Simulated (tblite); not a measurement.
**C3H6P+ (SMILES C[PH+]1C=C1): GFN1-xTB**

Aim: the energy difference between two shapes of C3H6P+ at GFN1-xTB, from 2 runs. 

Program for the calculation: tblite 0.8.0.

6 further runs of the same task are left out: 6 set aside as unsound or not needed.

## 1. The structure to begin with

C3H6P+: 10 atoms, total charge +1, spin state singlet. As SMILES, `C[PH+]1C=C1`. The shape was relaxed beforehand at GFN1-xTB.

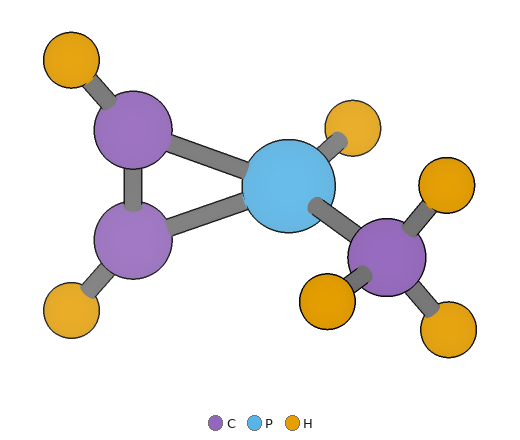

Viewed from a chosen angle; carbon purple, phosphorus blue, hydrogen amber.

## 2. The harmonic vibrations at GFN1-xTB

Contents of start.xyz:

```xyz
10

C     -1.223642     0.377728    -0.914181
P     -0.233255    -0.417300     0.373800
C      1.521468    -0.607162     0.245814
C      1.175073     0.362066     1.109106
H     -0.610133     1.082755    -1.478585
H     -2.063048     0.914255    -0.464905
H     -1.624049    -0.374999    -1.597794
H     -0.893563    -1.341090     1.148074
H      2.369598    -1.100899    -0.193093
H      1.581540     1.104644     1.771773
```

Contents of xtb_job.py:

```python
import json
import numpy as np
from tblite.interface import Calculator
from tblite.interface import symbols_to_numbers
from ase.data import atomic_masses

symbols = list(map(str, np.loadtxt("start.xyz", skiprows=2, usecols=0, dtype=str, ndmin=1)))
numbers = np.array(symbols_to_numbers(symbols))
positions = np.loadtxt("start.xyz", skiprows=2, usecols=(1, 2, 3), ndmin=2) / 0.529177210903

tb = Calculator("GFN1-xTB", numbers, positions, charge=1, uhf=0)
tb.set("verbosity", 0)
tb.set("accuracy", 0.01)
sp = tb.singlepoint()
h = 0.005  # bohr
n = positions.size
H, D = np.zeros((n, n)), np.zeros((n, 3))
for a in range(n):
    g, d = [], []
    for sign in (1, -1):
        x = positions.ravel().copy()
        x[a] += sign * h
        tb.update(x.reshape(-1, 3))
        y = tb.singlepoint()
        g.append(y.get('gradient').ravel())
        d.append(y.get('dipole'))
    H[a], D[a] = (g[0] - g[1]) / (2 * h), (d[0] - d[1]) / (2 * h)
mass = np.repeat(atomic_masses[numbers], 3)
H = (H + H.T) / 2 / np.sqrt(np.outer(mass, mass))
# project out translations and rotations
com = positions - atomic_masses[numbers] @ positions / atomic_masses[numbers].sum()
T = [np.tile(v, len(numbers)) for v in np.eye(3)] + [np.cross(com, v).ravel() for v in np.eye(3)]
U, sv, _ = np.linalg.svd((np.array(T) * np.sqrt(mass)).T)
Q = U[:, (sv > 1e-3 * sv.max()).sum():]
w, V = np.linalg.eigh(Q.T @ H @ Q)
freq = np.sign(w) * np.sqrt(np.abs(w)) * 5140.487
inten = (((Q @ V).T / np.sqrt(mass)) @ D) ** 2
inten = inten.sum(axis=1) * 974.88
print(f"E = {sp.get('energy'):.8f} Eh, max gradient {np.abs(sp.get('gradient')).max():.2e} Eh/bohr")
print("mode   frequency/cm^-1   IR/(km/mol)")
for i, (v, s) in enumerate(zip(freq, inten), 1):
    print(f"{i:4d} {v:14.2f} {s:14.3f}")
zpe = freq[freq > 0].sum() / 2 / 219474.63
print(f"imaginary modes: {(freq < -10).sum()}, zero-point energy {zpe:.6f} Eh = {zpe * 627.5095:.4f} kcal/mol")
out = {k: np.asarray(sp.get(k)).tolist() for k in ("energy", "gradient", "charges", "dipole", "orbital-energies", "orbital-occupations")}
out.update(symbols=symbols, positions=(positions * 0.529177210903).tolist(), frequencies=freq.tolist(), intensities=inten.tolist(), zpe=zpe)
json.dump(out, open("results.json", "w"))
```

Command:

```
$ python xtb_job.py
```

The program printed:

```text
E = -11.63818939 Eh, max gradient 3.00e-05 Eh/bohr
mode   frequency/cm^-1   IR/(km/mol)
   1         113.87          0.015
   2         191.78          0.836
   3         232.86          3.676
   4         543.82          0.432
   5         672.77          0.835
   6         702.51         90.627
   7         754.69         18.061
   8         763.45          5.360
   9         788.98         80.465
  10         842.27         66.516
  11         845.95         41.871
  12         918.75         13.852
  13         925.73         84.466
  14        1004.94         19.907
  15        1282.34         37.630
  16        1359.76         21.723
  17        1368.05         22.732
  18        1553.54         16.593
  19        2384.70         67.807
  20        2979.60         11.193
  21        3027.13          7.245
  22        3039.53          4.594
  23        3153.07         24.813
  24        3175.33         25.462
imaginary modes: 0, zero-point energy 0.074326 Eh = 46.6404 kcal/mol
```

It took 1.1 s on 1 thread of Intel Xeon at 2.50GHz (Skylake/Cascade Lake), shared host.

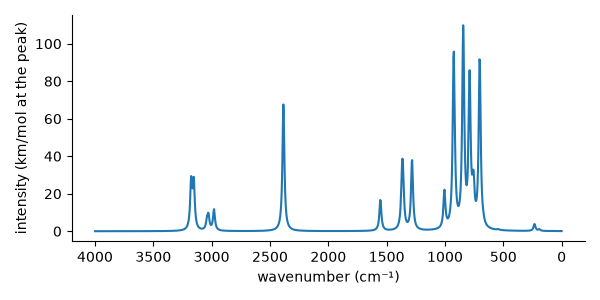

Harmonic infrared spectrum, unscaled, lines broadened by 10 cm⁻¹.

## 3. The distorted shape: energy and forces at GFN1-xTB

Contents of calc.py:

```python
import json
import numpy as np
from ase import Atom, Atoms
from tblite.ase import TBLite
from ase.units import Hartree
from ase.units import Debye

system = Atoms([
    Atom("C", (-1.732759, -0.179823, -0.474603)),
    Atom("P", (-0.755629, -0.987763, 0.823457)),
    Atom("C", (1.014611, -1.157023, 0.686487)),
    Atom("C", (0.672171, -0.196463, 1.540497)),
    Atom("H", (-0.586610, 1.075890, -1.462660)),
    Atom("H", (-2.569049, 0.368007, -0.033173)),
    Atom("H", (-2.131669, -0.924523, -1.167493)),
    Atom("H", (-1.398839, -1.922153, 1.607827)),
    Atom("H", (1.847341, -1.655433, 0.233477)),
    Atom("H", (1.055921, 0.556537, 2.198337)),
])
start = system.get_positions()

system.calc = TBLite(
    method="GFN1-xTB",
    charge=1,
    accuracy=0.1,
    spin_polarization=1.0,
    verbosity=0,
)
print(f"Energy: {system.get_potential_energy() / Hartree:.6f} Eh")
print(f"Dipole: {np.linalg.norm(system.get_dipole_moment()) / Debye:.4f} D")
for a, q in zip(system, system.get_charges()):
    print(f"{a.symbol}{a.index + 1} {q:+.4f}")
print("Forces (eV/angstrom):")
for a, F in zip(system, system.get_forces()):
    print(f"{a.symbol:<2} {F[0]:11.6f} {F[1]:11.6f} {F[2]:11.6f}")
json.dump(dict(energy=system.get_potential_energy(), forces=system.get_forces().tolist(), dipole=system.get_dipole_moment().tolist(), charges=system.get_charges().tolist(),
               symbols=system.get_chemical_symbols(), start=start.tolist(), final=system.positions.tolist()), open("results.json", "w"))
```

Command:

```
$ python calc.py
```

The program printed:

```text
Energy: -11.516552 Eh
Dipole: 4.9553 D
C1 -0.0169
P2 +0.1061
C3 +0.0530
C4 +0.0534
H5 +0.1549
H6 +0.1068
H7 +0.1068
H8 +0.1871
H9 +0.1244
H10 +0.1244
Forces (eV/angstrom):
C     1.741173    1.207875   -0.698275
P     0.245689    0.659965   -0.662827
C    -0.241118   -0.400524   -0.309064
C    -0.464725    0.219532    0.247026
H    -2.122918   -2.362328    1.872366
H     0.269445    0.291877   -0.225604
H     0.267941    0.282861   -0.232280
H     0.071012    0.071959   -0.046119
H     0.132936   -0.039059   -0.022534
H     0.100566    0.067842    0.077310
```

Wall time 0.44 s (1 thread of Intel Xeon at 2.50GHz (Skylake/Cascade Lake), shared host).

## 4. Summary of results

Level: GFN1-xTB.

```
                                 quantity         value
                first shape: total energy  -11.63819 Eh
                 first shape: HOMO energy     -18.15 eV
                 first shape: LUMO energy     -13.68 eV
               first shape: HOMO–LUMO gap       4.48 eV
    first shape: largest force on an atom    0.002 eV/Å
  first shape: lowest harmonic wavenumber      114 cm⁻¹
 first shape: highest harmonic wavenumber     3175 cm⁻¹
           first shape: zero-point energy  195.1 kJ/mol
            distorted shape: total energy  -11.51655 Eh
distorted shape: largest force on an atom    3.687 eV/Å
   energy change with the atoms displaced      3.310 eV
```

What this shows: With the atoms displaced the energy rises by 3.31 eV (76 kcal/mol). All 24 modes (first shape) are real, so the shape is a minimum at this level.
